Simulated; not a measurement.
```xyz
8

Zn   -0.9124    0.0736   -0.9771
H     0.3722   -0.1120   -1.7836
O    -2.3198    0.2422    0.0853
H     1.4632   -0.2626   -0.2012
N     1.7782   -0.2478    0.7707
H    -3.1302    0.5688   -0.3197
H     1.5335    0.6678    1.1469
H     1.2151   -0.9301    1.2786
```

Method: RKS PBE0-D4/def2-SVP.

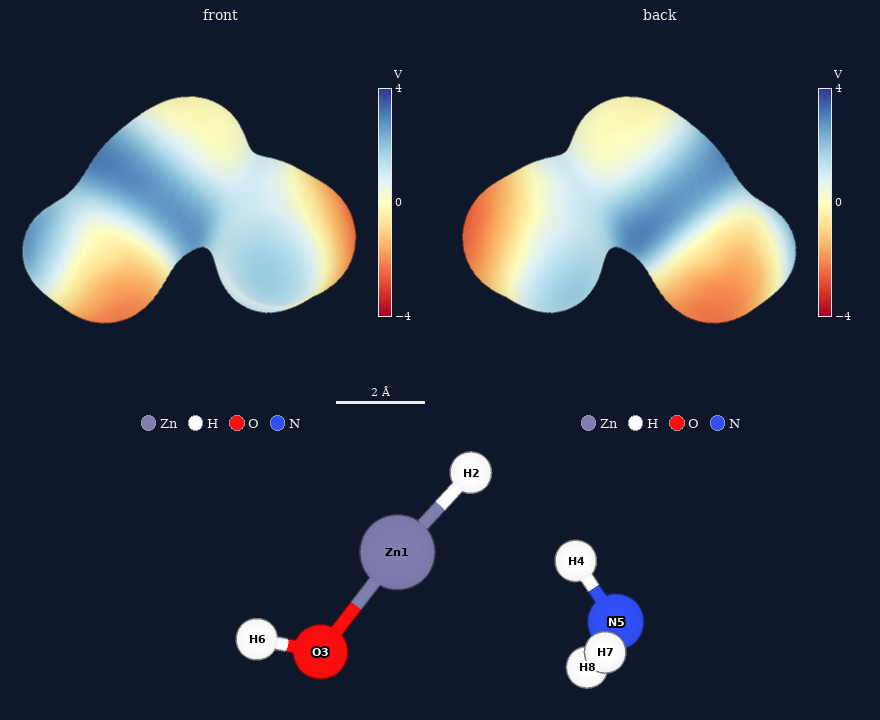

H2OZn···NH3. The electrostatic potential painted on the density surface at 0.004 e/bohr³, seen from the front and from behind; red is negative and blue positive. The bare structure is drawn below in the same view.

Which sites attract a positive test charge, and which a negative one?

A positive charge is drawn to the negative regions and a negative charge to the positive ones. The most negative region (about −2.5 V) lies over N5, the most positive (about +3.0 V) over Zn1. N5 is a likely acceptor of a hydrogen bond.

Time and hardware: the PBE0-D4/def2-SVP relaxation behind this (8 atoms in its input) took 24 s (wall time) on 2 threads of Arm Neoverse V1, with a peak memory of 0.17 GiB. The host was shared with other jobs. The program was a development build.
